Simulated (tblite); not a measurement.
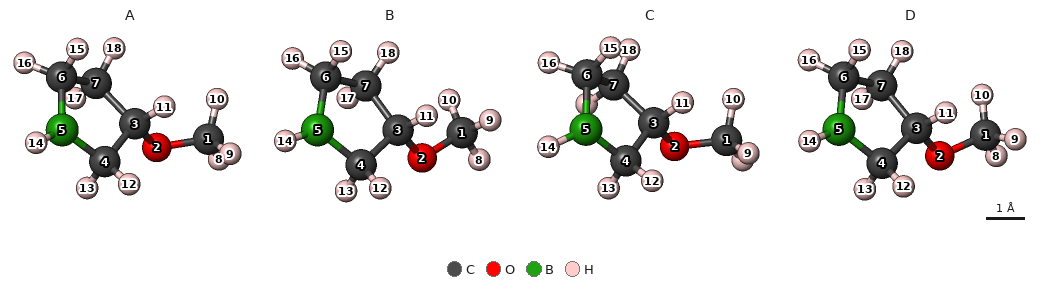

4 geometries from one relaxation of C$_{5}$H$_{11}$BO, in shuffled order. The picture is a ball-and-stick view, seen at a tilt.

All numbers below come from GFN2-xTB geometry optimisation, gas phase in tblite. 

### Put them in the order of the run, from the start to the converged end.

C, A, D, B. They are steps 0, 51, 71, 110, at +14.8 kcal/mol, +1.44 kcal/mol, +0.70 kcal/mol relative to the last. The largest moves after the best rigid fit, 0.96 Å, are those of H9 and H10. Largest moves by element: H 0.96 Å, O 0.49 Å, C 0.34 Å, B 0.26 Å. Among the contacts that change: O2–C3 1.373 → 1.415 Å, C4–H12 1.123 → 1.089 Å, C3–C4 1.505 → 1.537 Å, B5–C6 1.606 → 1.574 Å. Among the angles between lasting bonds that change: H15–C6–H16 114.0° → 105.6°, B5–C6–H16 108.9° → 116.9°, H17–C7–H18 116.1° → 108.5°. Among other motions, torsion angles change about O2–C3 by about 50°. Over 110 geometry steps the energy falls by 14.8 kcal/mol. The run took 0.64 s on 1 thread of Intel(R) Xeon(R) Platinum 8375C CPU @ 2.90GHz, with other jobs on the host.
